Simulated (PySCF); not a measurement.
# One shape, several levels: C5H12S (ethyl isopropyl sulfide)

Aim: a comparison of 6 runs (BLYP/6-31G*, PBE/6-31G*, SVWN5/6-31G*, TPSS/6-31G*, revPBE/6-31G*, CCSD(T)/6-31G*) of C5H12S (ethyl isopropyl sulfide). Input form: a Python script.

Program for the calculation: PySCF 2.14.0.

1 further run of the same task is left out (set aside as unsound or not needed).

## Step 1: The molecule

C5H12S has 18 atoms, charge 0, and is taken as a singlet. As SMILES, `CCSC(C)C`. The C2–S3 distance was set to 2.710 Å, away from the relaxed value. At this shape a bond of the SMILES string is far longer than usual.

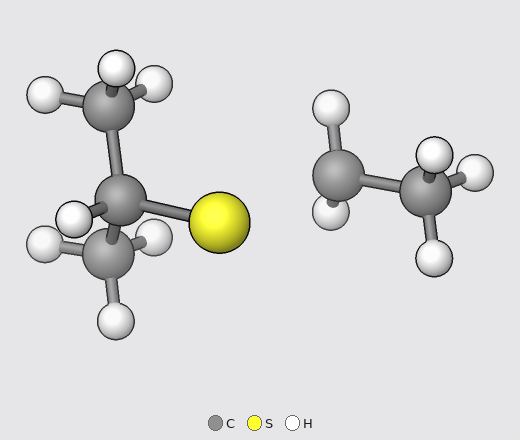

Viewed from a chosen angle; carbon grey, sulfur yellow, hydrogen white.

## Step 2: A single-point energy at BLYP/6-31G(d) (spherical functions) (run 1)

calc.py reads:

```python
from pyscf import gto, dft

mol = gto.M(
    atom='''
C    1.397434   0.588925   3.073841
C    0.914794   0.969175   1.686681
S   -0.101150  -1.235380   0.481510
C   -0.616320  -0.611270  -1.147910
C    0.552210  -0.130210  -1.990990
C   -1.725380   0.422990  -1.059280
H    1.811994   1.461525   3.583861
H    0.578444   0.197565   3.681071
H    2.174684  -0.176505   3.023111
H    0.143954   1.740295   1.753581
H    1.743164   1.363845   1.093941
H   -1.023660  -1.520240  -1.603940
H    0.213600   0.116760  -3.001780
H    1.328380  -0.893270  -2.062020
H    0.999020   0.773390  -1.568980
H   -1.367150   1.348910  -0.602590
H   -2.563980   0.053120  -0.467920
H   -2.089490   0.674430  -2.060050
''',
    spin=0,
    max_memory=1860,
    verbose=3,
    basis='6-31g*',
)

calc0 = dft.RKS(mol, xc='blyp')
calc0.grids.level = 5
calc0.conv_tol = 1e-10
calc0.kernel()
if not calc0.converged:
    calc0 = calc0.newton().run(calc0.mo_coeff, calc0.mo_occ)

etot = calc0.e_tot
print('Final energy', etot)
```

On the command line:

```
$ OMP_NUM_THREADS=1 python calc.py
```

The log of the run:

```text
converged SCF energy = -595.711496987497
Final energy -595.7114969874973
```

Wall time 57 s (1 thread of Arm Neoverse V2, shared host); peak memory 0.63 GiB.

## Step 3: A single-point energy at PBE/6-31G(d) (spherical functions) (run 2)

input.py reads:

```python
from pyscf import gto, dft

molecule = gto.M(
    atom='''
C      1.397434     0.588925     3.073841
C      0.914794     0.969175     1.686681
S     -0.101150    -1.235380     0.481510
C     -0.616320    -0.611270    -1.147910
C      0.552210    -0.130210    -1.990990
C     -1.725380     0.422990    -1.059280
H      1.811994     1.461525     3.583861
H      0.578444     0.197565     3.681071
H      2.174684    -0.176505     3.023111
H      0.143954     1.740295     1.753581
H      1.743164     1.363845     1.093941
H     -1.023660    -1.520240    -1.603940
H      0.213600     0.116760    -3.001780
H      1.328380    -0.893270    -2.062020
H      0.999020     0.773390    -1.568980
H     -1.367150     1.348910    -0.602590
H     -2.563980     0.053120    -0.467920
H     -2.089490     0.674430    -2.060050
''',
    max_memory=1860,
    verbose=3,
    basis='6-31g*',
    charge=0,
)

mf = dft.RKS(molecule)
mf.xc = 'pbe'
mf.conv_tol = 1e-10
mf.grids.level = 5
mf.kernel()
if not mf.converged:
    mf = mf.newton().run(mf.mo_coeff, mf.mo_occ)

energy = mf.e_tot
print('E(%s) = %.9f' % ('PBE', energy))
```

On the command line:

```
$ OMP_NUM_THREADS=1 python input.py
```

The log of the run:

```text
converged SCF energy = -595.386172005612
E(PBE) = -595.386172006
```

Wall time 57 s (1 thread of Arm Neoverse V2, shared host); peak memory 0.63 GiB.

## Step 4: A single-point energy at SVWN5/6-31G(d) (spherical functions) (run 3)

run.py reads:

```python
from pyscf import gto, dft

mol = gto.M(
    atom='''
C    1.397434   0.588925   3.073841
C    0.914794   0.969175   1.686681
S   -0.101150  -1.235380   0.481510
C   -0.616320  -0.611270  -1.147910
C    0.552210  -0.130210  -1.990990
C   -1.725380   0.422990  -1.059280
H    1.811994   1.461525   3.583861
H    0.578444   0.197565   3.681071
H    2.174684  -0.176505   3.023111
H    0.143954   1.740295   1.753581
H    1.743164   1.363845   1.093941
H   -1.023660  -1.520240  -1.603940
H    0.213600   0.116760  -3.001780
H    1.328380  -0.893270  -2.062020
H    0.999020   0.773390  -1.568980
H   -1.367150   1.348910  -0.602590
H   -2.563980   0.053120  -0.467920
H   -2.089490   0.674430  -2.060050
''',
    charge=0,
    verbose=3,
    max_memory=1860,
    spin=0,
    basis='6-31g*',
)

mf = dft.RKS(mol)
mf.xc = 'svwn'
mf.conv_tol = 1e-10
mf.grids.level = 5
mf.kernel()
if not mf.converged:
    mf = mf.newton().run(mf.mo_coeff, mf.mo_occ)

energy = mf.e_tot
print('Final energy', energy)
```

On the command line:

```
$ OMP_NUM_THREADS=1 python run.py
```

The log of the run:

```text
converged SCF energy = -592.569423234549
Final energy -592.5694232345487
```

It took 36 s on 1 thread of Arm Neoverse V2, shared host; peak memory 0.44 GiB.

Runs 4 to 5 aren't shown in full; the table further down has their settings and results.

## Step 5: The energy at CCSD(T)/6-31G(d) (spherical functions) (run 6)

input.py reads:

```python
from pyscf import gto, scf, cc

molecule = gto.M(
    atom=[
    ('C', (1.397434, 0.588925, 3.073841)),
    ('C', (0.914794, 0.969175, 1.686681)),
    ('S', (-0.101150, -1.235380, 0.481510)),
    ('C', (-0.616320, -0.611270, -1.147910)),
    ('C', (0.552210, -0.130210, -1.990990)),
    ('C', (-1.725380, 0.422990, -1.059280)),
    ('H', (1.811994, 1.461525, 3.583861)),
    ('H', (0.578444, 0.197565, 3.681071)),
    ('H', (2.174684, -0.176505, 3.023111)),
    ('H', (0.143954, 1.740295, 1.753581)),
    ('H', (1.743164, 1.363845, 1.093941)),
    ('H', (-1.023660, -1.520240, -1.603940)),
    ('H', (0.213600, 0.116760, -3.001780)),
    ('H', (1.328380, -0.893270, -2.062020)),
    ('H', (0.999020, 0.773390, -1.568980)),
    ('H', (-1.367150, 1.348910, -0.602590)),
    ('H', (-2.563980, 0.053120, -0.467920)),
    ('H', (-2.089490, 0.674430, -2.060050)),
],
    max_memory=1860,
    verbose=3,
    basis='6-31g*',
)

mf = scf.RHF(molecule)
mf.conv_tol = 1e-10
mf.kernel()
if not mf.converged:
    mf = mf.newton().run(mf.mo_coeff, mf.mo_occ)

mycc = cc.CCSD(mf, frozen=10)
mycc.kernel()
e_t = mycc.ccsd_t()
e_final = mycc.e_tot + e_t
print(f'total energy: {e_final:.8f} hartree')
```

On the command line:

```
$ OMP_NUM_THREADS=1 python input.py
```

The log of the run:

```text
converged SCF energy = -593.732344717627
E(CCSD) = -594.6034184822531  E_corr = -0.8710737646256097
CCSD(T) correction = -0.0321135980825457
total energy: -594.63553208 hartree
```

It took 3.5 min on 1 thread of Arm Neoverse V2, shared host; peak memory 1 GiB.

## Step 6: Overview of the runs

```csv
run,level,integration grid,frozen core orbitals,energy (Eh),dipole moment (D) of the reference,HOMO energy (eV),LUMO energy (eV),wall time
1,BLYP/6-31G* (spherical functions),5,–,-595.711497,2.21,-4.50,-3.00,57 s
2,PBE/6-31G* (spherical functions),5,–,-595.386172,2.28,-4.68,-3.18,57 s
3,SVWN5/6-31G* (spherical functions),5,–,-592.569423,2.29,-4.75,-3.29,36 s
4,TPSS/6-31G* (spherical functions),5,–,-595.914089,2.34,-4.81,-3.13,1.9 min
5,revPBE/6-31G* (spherical functions),5,–,-595.713979,2.28,-4.64,-3.13,54 s
6,CCSD(T)/6-31G* (spherical functions),–,10,-594.635532,3.14,-8.80,1.17,3.5 min
```

## Step 7: What came out

| quantity | value |
| --- | --- |
| run 6: total energy | -594.63553 Eh |
| run 6: dipole moment (Hartree–Fock density) | 3.14 D |
| run 6: HOMO energy (Hartree–Fock orbitals) | -8.80 eV |
| run 6: LUMO energy (Hartree–Fock orbitals) | 1.17 eV |
| run 6: HOMO–LUMO gap (Hartree–Fock orbitals) | 9.97 eV |
| run 6: correlation energy (10 core orbitals frozen) | -903.2 mEh |
| run 6: (T) correction | -32.11 mEh |
| run 6: T1 diagnostic | 0.017 |

In words: Over runs 1, 2, 3, 4, 5 the dipole moment (its size) runs from 2.21 D (BLYP/6-31G*) to 2.34 D (TPSS/6-31G*). Over runs 1, 2, 3, 4, 5 the HOMO–LUMO gap runs from 1.46 eV (SVWN5/6-31G*) to 1.67 eV (TPSS/6-31G*). Totals of different functionals can't be ranked against each other. All runs together took 8.8 min, the longest 3.5 min.
